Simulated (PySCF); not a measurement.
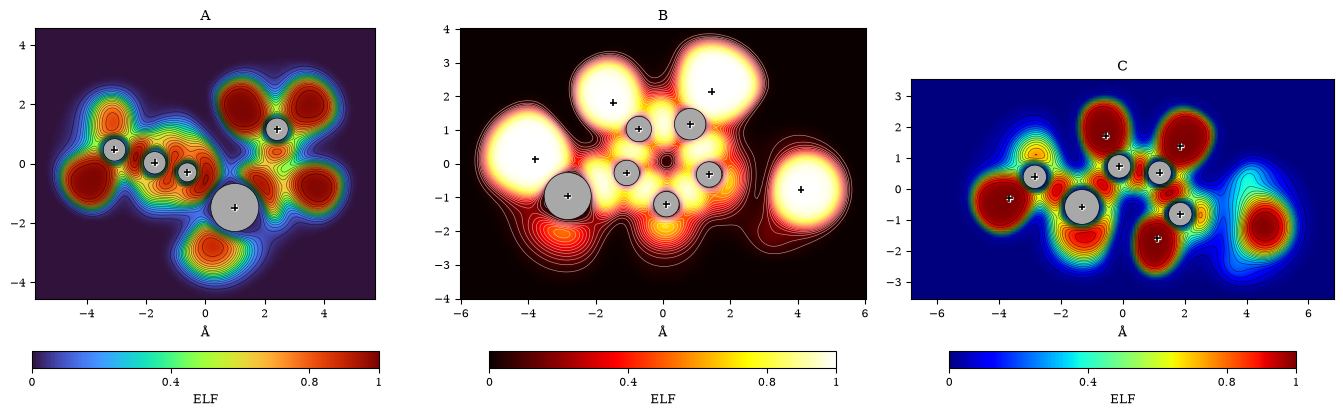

The electron localisation function of 3 systems, each on a plane through atoms (crosses mark nuclei in the plane; grey discs cover the cores).

The calculation used PySCF 2.14.0, PBE0/pcSseg-1, SCF density, gas phase, non-relativistic.

System 1: C6H12AlFS, the plane of atoms C4, C5 and H16. Geometry: GFN2-xTB.

```xyz
21

C    -3.6751    0.5599    1.2134
C    -2.3756    0.6066    0.9925
C    -1.5710   -0.5305    0.4376
C    -0.9504   -0.1556   -0.8696
C     0.3119   -0.3725   -1.2096
S     1.4913   -1.1723   -0.1488
C     2.9626   -1.0785   -1.1988
Al    2.0287    1.0587    0.7991
F     0.8048    1.2948    1.8823
H    -4.2149    1.4003    1.6149
H    -4.2567   -0.3254    1.0104
H    -1.8074    1.5009    1.2074
H    -0.7816   -0.8025    1.1465
H    -2.2161   -1.4018    0.2896
H    -1.6066    0.3218   -1.5858
H     0.7084   -0.1096   -2.1773
H     2.7389   -1.5163   -2.1672
H     3.7389   -1.6545   -0.7045
H     3.2800   -0.0395   -1.2974
H     3.4158    0.6081    1.3130
H     1.9654    1.8250   -0.5483
```

System 2: C5H12AlN (SMILES CC#[N+][AlH2-][CH](C)C), the plane of atoms C2, N3 and Al4. Geometry: GFN2-xTB.

```yaml
atoms:
  - { symbol: C, position_ang: [3.6792, 0.0643, -0.6931] }
  - { symbol: C, position_ang: [2.3252, 0.3688, -0.3731] }
  - { symbol: N, position_ang: [1.2332, 0.5890, -0.1038] }
  - { symbol: Al, position_ang: [-0.4888, 1.5727, 0.0614] }
  - { symbol: C, position_ang: [-1.8190, 0.0527, 0.2849] }
  - { symbol: C, position_ang: [-2.1224, -0.5879, -1.0789] }
  - { symbol: C, position_ang: [-1.3651, -1.0235, 1.2844] }
  - { symbol: H, position_ang: [3.7141, -0.5405, -1.5993] }
  - { symbol: H, position_ang: [4.2304, 0.9905, -0.8551] }
  - { symbol: H, position_ang: [4.1328, -0.4885, 0.1298] }
  - { symbol: H, position_ang: [-0.3930, 2.2651, -1.3421] }
  - { symbol: H, position_ang: [-0.0380, 2.4226, 1.2925] }
  - { symbol: H, position_ang: [-2.7845, 0.4341, 0.6679] }
  - { symbol: H, position_ang: [-2.4465, 0.1756, -1.7877] }
  - { symbol: H, position_ang: [-1.2274, -1.0604, -1.4863] }
  - { symbol: H, position_ang: [-2.9044, -1.3473, -1.0080] }
  - { symbol: H, position_ang: [-1.1477, -0.5719, 2.2525] }
  - { symbol: H, position_ang: [-0.4571, -1.5163, 0.9335] }
  - { symbol: H, position_ang: [-2.1309, -1.7898, 1.4282] }
```

System 3: C6H11BSi (SMILES C=C[C@H]1BC=C([SiH3])C1), the plane of atoms B4, C3 and C8. Geometry: GFN2-xTB.

```
atom    x (Å)    y (Å)    z (Å)
   C  -3.3676   0.2804  -0.2509
   C  -2.0860   0.2461  -0.5697
   C  -0.9949  -0.2888   0.3020
   B  -0.3731  -1.6483  -0.2565
   C   1.1197  -1.3674  -0.4322
   C   1.4140  -0.0969  -0.0782
  Si   3.1089   0.7233  -0.1240
   C   0.2132   0.6707   0.3839
   H  -3.7253  -0.0711   0.7035
   H  -4.1146   0.6543  -0.9309
   H  -1.7616   0.6035  -1.5399
   H  -1.4121  -0.4464   1.3020
   H  -0.9677  -2.6281  -0.4750
   H   1.8957  -2.0316  -0.7876
   H   3.0072   1.9693  -0.8909
   H   4.0733  -0.1789  -0.7520
   H   3.5209   1.0292   1.2496
   H   0.3710   1.0378   1.4012
   H   0.0690   1.5521  -0.2465
```

Q: Which map belongs to which system?

A: Panel A is system 2, C5H12AlN: the plane holds C, N and Al. C–N (1.15 Å): the ELF peaks at about 0.85 between the atoms; a short, multiple covalent bond. Panel B is system 3, C6H11BSi: the plane holds C, B, Si and H. C–B (1.53 Å): the ELF peaks at about 0.95 between the atoms (localised, covalent bonding). Panel C is system 1, C6H12AlFS: the plane holds C, S and H. C–C (1.33 Å): the ELF peaks at about 0.95 between the atoms; a multiple bond.

Cost: 3 timed runs behind this (PBE0/pcSseg-1 NMR shielding; inputs of 19 to 21 atoms) took 67 s to 1.9 min of wall time each, on one thread of Arm Neoverse N1. The hosts were shared with other jobs, which can slow a run.
